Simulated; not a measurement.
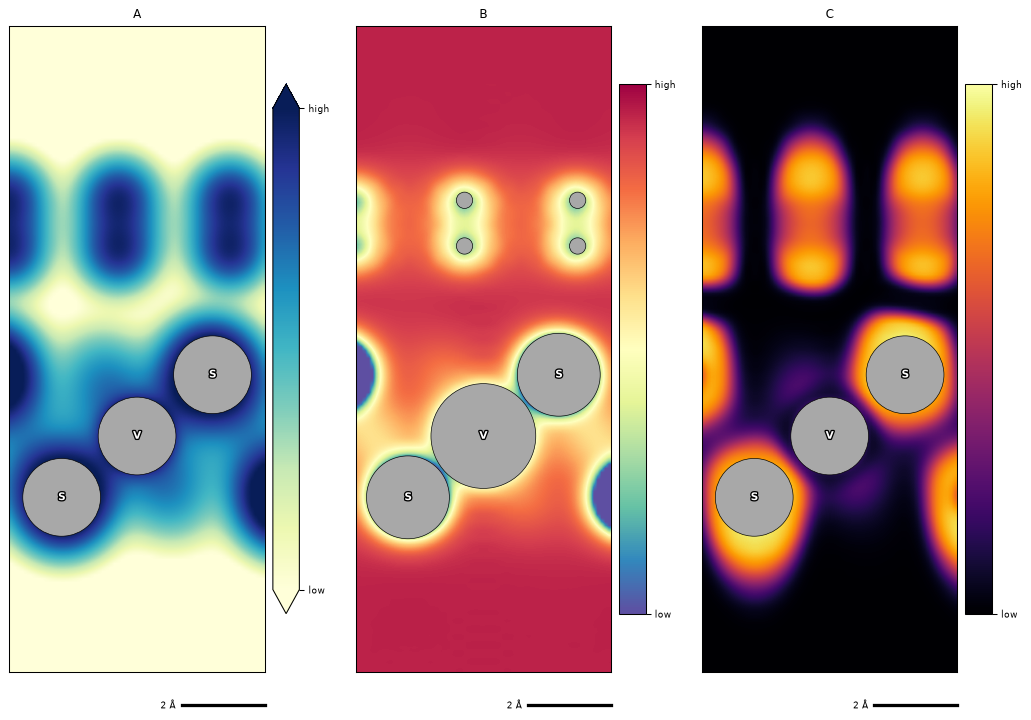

VS2N2 (slab): 3 fields on the (110) plane of the calculation cell, a cut from vacuum to vacuum, with unlabelled colour scales. Grey discs cover the atomic cores.

Spin-polarised.

These are results of DFT PBE+D3(BJ), scalar-relativistic, plane waves, PAW, not measurements.

### Match the panels to the quantities (electron localisation function, electrostatic potential energy of an electron and valence pseudo-density).

Panel A: valence pseudo-density. Panel B: electrostatic potential energy of an electron (low next to the atoms, rising into the space between them). Panel C: electron localisation function.

Timing: the PBE+D3(BJ) single point behind this (5 atoms in its input) took 13 s on one thread of AMD EPYC 9R45 (Zen 5), with a peak memory of 0.58 GiB. The host was shared, so the time is rough. The program was a development build.
